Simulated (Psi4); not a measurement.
**BHLYP/6-31G(d) (spherical functions) run of C3H7Cl (1-chloropropane)**

Aim: the energy change on altering one bond length of C3H7Cl (1-chloropropane) at BHLYP/6-31G* (spherical functions), from 2 runs. 

Program for the calculation: Psi4 1.11.

3 further runs of the same task are left out: 1 that didn't finish, 2 set aside as unsound or not needed.

## Step 1: The system as given

C3H7Cl: 11 atoms, total charge 0, spin state singlet. As SMILES, `CCCCl`. The shape is that of a PBE0-D4/def2-TZVP optimisation. This is one conformer, not always the lowest.

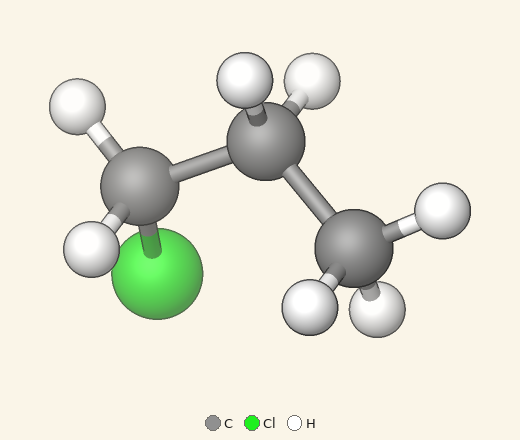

The structure, seen from a chosen angle (carbon grey, chlorine green, hydrogen white).

## Step 2: A single-point energy at BHLYP/6-31G(d) (spherical functions)

File c3h7cl.xyz:

```xyz
11
C3H7Cl
C     -0.811400     1.004000     0.042600
C     -0.136300    -0.246800     0.573600
C      0.973200    -0.768100    -0.310500
Cl     0.367700    -1.319700    -1.901800
H     -1.275800     0.816000    -0.927000
H     -1.588000     1.349300     0.727700
H     -0.090500     1.816700    -0.083200
H     -0.872100    -1.041800     0.726600
H      0.310900    -0.042500     1.554000
H      1.471500    -1.627200     0.136700
H      1.716000     0.003200    -0.518100
```

File run.py:

```python
import psi4

psi4.set_memory('1600 MB')
psi4.set_num_threads(1)
psi4.core.set_output_file('output.dat', False)

with open('c3h7cl.xyz') as f:
    atoms = ''.join(f.readlines()[2:])
m = psi4.geometry('0 1\n' + atoms + 'symmetry c1')

options = {'basis': '6-31G*', 'puream': True, 'e_convergence': 1e-09, 'd_convergence': 1e-08, 'scf_type': 'pk', 'dft_radial_points': 99, 'dft_spherical_points': 590}
psi4.set_options(options)

E, wfn = psi4.energy("BHHLYP", return_wfn=True)
psi4.oeprop(wfn, "WIBERG_LOWDIN_INDICES", "QUADRUPOLE", "MAYER_INDICES")
print(f'total energy {E:.8f} hartree = {E * 27.211386:.5f} eV')
```

The run is started by

```
python run.py
```

output.dat:

```text
[...]
  Running in c1 symmetry.
[...]
  Nuclear repulsion =  163.291933760511938
[...]
  Multiplicity = 1
[...]
  Nalpha       = 21
  Nbeta        = 21
[...]
    Number of basis functions: 74
[...]
   @RKS iter   1:  -578.49320394478195   -3.81616e-01   6.86837e-03 DIIS/ADIIS
[...]
   @RKS iter  11:  -578.63840348725091   -1.70530e-12   3.83289e-09 DIIS
[...]
    Orbital Energies [Eh]
    ---------------------
    Doubly Occupied:
       1A   -102.772250     2A    -10.644337     3A    -10.596278
       4A    -10.576365     5A     -9.863894     6A     -7.515403
       7A     -7.508339     8A     -7.508238     9A     -0.974132
      10A     -0.881231    11A     -0.777744    12A     -0.680615
      13A     -0.549490    14A     -0.539433    15A     -0.495084
      16A     -0.462495    17A     -0.431137    18A     -0.420768
      19A     -0.404992    20A     -0.350468    21A     -0.348721
[...]
  @RKS Final Energy:  -578.63840348725091
   => Energetics <=
    Nuclear Repulsion Energy =            163.2919337605119381
    One-Electron Energy =               -1117.8531309048489675
    Two-Electron Energy =                 400.2295443843881912
    DFT Exchange-Correlation Energy =     -24.3067507273020276
    Empirical Dispersion Energy =           0.0000000000000000
    VV10 Nonlocal Energy =                  0.0000000000000000
    Total Energy =                       -578.6384034872509119
[...]
 Multipole Moments:
 ------------------------------------------------------------------------------------
     Multipole            Electronic (a.u.)      Nuclear  (a.u.)        Total (a.u.)
 ------------------------------------------------------------------------------------
 L = 1.  Multiply by 2.5417464519 to convert [e a0] to [Debye]
 Dipole X            :          1.7631300           -1.5729003            0.1902297
 Dipole Y            :         -5.3552748            5.6586417            0.3033669
 Dipole Z            :         -6.8907194            7.6862790            0.7955596
 Magnitude           :                                                    0.8724299
 L = 2.  Multiply by 1.3450342976 to convert [e a0^2] to [Debye ang]
 Quadrupole XX       :        -99.8151639           76.0821290          -23.7330349
 Quadrupole XY       :         68.8320954          -68.7458551            0.0862404
[...]
```

Standard output:

```text
total energy -578.63840349 hartree = -15745.55295 eV
```

Run time: 43 s. Hardware: 1 thread of Intel Xeon at 2.50GHz (Skylake/Cascade Lake), shared host; peak memory 0.88 GiB.

## Step 3: The distorted shape: energy and forces at BHLYP/6-31G(d) (spherical functions)

File c3h7cl.inp:

```
memory 1.6 GB

molecule system {
  0 1
  C     -2.00415660     2.70903011    -0.34204799
  C     -0.72840249     0.34536068     0.66139658
  C      1.36824864    -0.63975355    -1.00931028
  Cl     0.22401947    -1.68212648    -4.01643146
  H     -2.88174541     2.35376160    -2.17432644
  H     -3.47171791     3.36155254     0.95260338
  H     -0.64185304     4.24481054    -0.57977553
  H     -2.11886298    -1.15697159     0.95052468
  H      0.11668303     0.73143172     2.51408408
  H      2.78073199    -3.07496235     0.25832556
  H      2.77193721     0.81779221    -1.40161743
  units bohr
  symmetry c1
}

set basis 6-31G*
set reference rks
set puream true
set e_convergence 1e-09
set d_convergence 1e-08
set scf_type pk
set dft_radial_points 99
set dft_spherical_points 590

e, wfn = gradient('bhhlyp', return_wfn=True)
oeprop(wfn, 'QUADRUPOLE', 'DIPOLE', 'MULLIKEN_CHARGES', title='BHHLYP')
print_variables()
```

The run is started by

```
psi4 c3h7cl.inp c3h7cl.out -n 1
```

c3h7cl.out, cut to the lines that bear on the results:

```text
[...]
  Running in c1 symmetry.
[...]
  Nuclear repulsion =  161.242577694208592
[...]
  Multiplicity = 1
[...]
  Nalpha       = 21
  Nbeta        = 21
[...]
    Number of basis functions: 74
[...]
   @RKS iter   1:  -578.39715886215049   -4.98349e-01   7.01571e-03 ADIIS/DIIS
[...]
   @RKS iter  11:  -578.55751179863353   -6.93490e-12   5.74738e-09 DIIS
[...]
    Orbital Energies [Eh]
    ---------------------
    Doubly Occupied:
       1A   -102.780724     2A    -10.688385     3A    -10.601841
       4A    -10.582409     5A     -9.872079     6A     -7.523659
       7A     -7.516485     8A     -7.516364     9A     -0.974852
      10A     -0.886675    11A     -0.769134    12A     -0.674458
      13A     -0.548291    14A     -0.513821    15A     -0.489101
      16A     -0.465697    17A     -0.429207    18A     -0.410513
      19A     -0.406196    20A     -0.356457    21A     -0.330028
[...]
  @RKS Final Energy:  -578.55751179863353
   => Energetics <=
    Nuclear Repulsion Energy =            161.2425776942085918
    One-Electron Energy =               -1113.5738818350801012
    Two-Electron Energy =                 398.0075225390359037
    DFT Exchange-Correlation Energy =     -24.2337301967979499
    Empirical Dispersion Energy =           0.0000000000000000
    VV10 Nonlocal Energy =                  0.0000000000000000
    Total Energy =                       -578.5575117986335272
[...]
  -Total Gradient:
     Atom            X                  Y                   Z
    ------   -----------------  -----------------  -----------------
       1        0.000895581446    -0.005462819397     0.005797337058
       2       -0.002399028232     0.013248324773    -0.011932125214
       3       -0.033232328272     0.057520120632    -0.023896773211
       4       -0.003022018603     0.001046833121    -0.004731546013
       5       -0.001164559811    -0.001203150148    -0.003513167495
       6       -0.002923823009     0.001892888065     0.001408685036
       7        0.002584812272     0.002185234388    -0.000424415402
       8       -0.002695361853    -0.003728014938     0.000549908151
       9        0.002012486800     0.000695919186     0.004268714871
      10        0.042145645914    -0.077585066087     0.037202605247
      11       -0.002205501785     0.011389327929    -0.004726090231
[...]
```

Run time: 57 s. Hardware: 1 thread of Intel Xeon at 2.50GHz (Skylake/Cascade Lake), shared host; peak memory 0.87 GiB.

## Step 4: Summary of results

Level: BHLYP/6-31G* (spherical functions).

| quantity | value |
| --- | --- |
| first shape: total energy | -578.63840 Eh |
| first shape: dipole moment | 2.22 D |
| first shape: HOMO energy | -9.49 eV |
| first shape: LUMO energy | 2.58 eV |
| first shape: HOMO–LUMO gap | 12.07 eV |
| distorted shape: total energy | -578.55751 Eh |
| distorted shape: dipole moment | 2.06 D |
| distorted shape: HOMO energy | -8.98 eV |
| distorted shape: LUMO energy | 0.85 eV |
| distorted shape: HOMO–LUMO gap | 9.83 eV |
| distorted shape: largest force on an atom | 4.927 eV/Å |
| energy change with the C3–H10 bond stretched from 1.089 to 1.634 Å | 2.201 eV |

What this shows: With the C3–H10 bond stretched from 1.089 to 1.634 Å the energy rises by 2.20 eV (51 kcal/mol). The first shape isn't relaxed at this level, so the change isn't measured from a minimum. Mulliken charges (distorted shape) run from -0.48 on C1 to +0.21 on H11.
